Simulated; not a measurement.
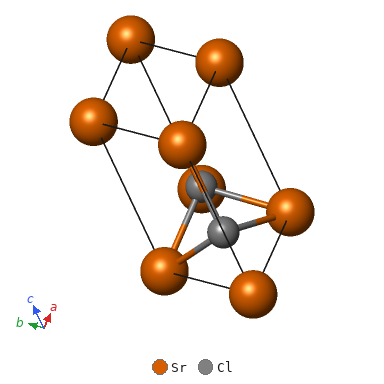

System: SrCl₂, space group R3m (No. 160) (cell built by us, not taken from a database). The picture shows the cell.

Input of the run:
```
crystal:
  lattice:
    - [2.0857427849, 1.2042041583, 6.1350435873]
    - [-2.0857427849, 1.2042041583, 6.1350435873]
    - [0.0, -2.4084083167, 6.1350435873]
  atoms:
    - { symbol: Sr, position: [0.000201397, 0.000201397, 0.000201397] }
    - { symbol: Cl, position: [0.4227726941, 0.4227726941, 0.4227726941] }
    - { symbol: Cl, position: [0.2436925755, 0.2436925755, 0.2436925755] }
kpoints:
  mp_grid: { grid: [6, 6, 6] }
hamiltonian:
  xc: r2scan
scf:
  occupations: { method: fixed }
dielectric: {}
```

Launched with:
```bash
dft run input.yaml --threads 2 --pin off --max-ram 2211MiB --backend cpu --events-out ev --progress --plain --runs-dir out
```

Method: Born effective charges by linear response at the zone centre, in units of the proton charge, Cartesian axes of the given cell; DFT, r2SCAN, plane waves, PAW. Level: r2SCAN, no spin polarisation.

- periodic directions: 3
- potentials: PAW
- wave cutoff: 500 eV
- k mesh: 6×6×6

Predict the mean Born effective charge of each atom. The cases: Sr; Cl 1; Cl 2.

The largest in size is that of Sr, 2.19 e, and the charges add up to 0.00 e. Sr is the most anisotropic: its diagonal components run from 1.96 to 2.31 e. The Born charge xx, in e, is 2.310 for Sr, −1.161 for Cl 1 and −1.149 for Cl 2. The Born charge zz, in e, is 1.959 for Sr, −0.967 for Cl 1 and −0.992 for Cl 2.

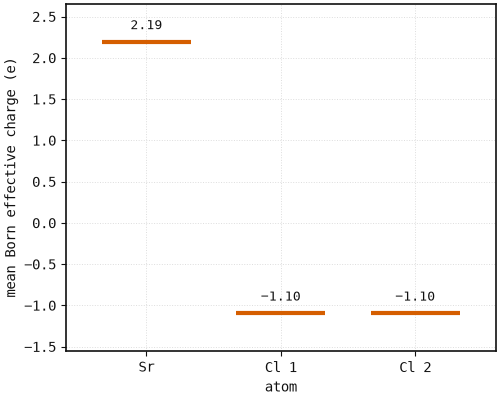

The run behind this (3 atoms in its input) took 2.6 min of wall time on 2 threads of Arm Neoverse V1, with a peak memory of 1.6 GiB. The host was shared, and the program was a development build.
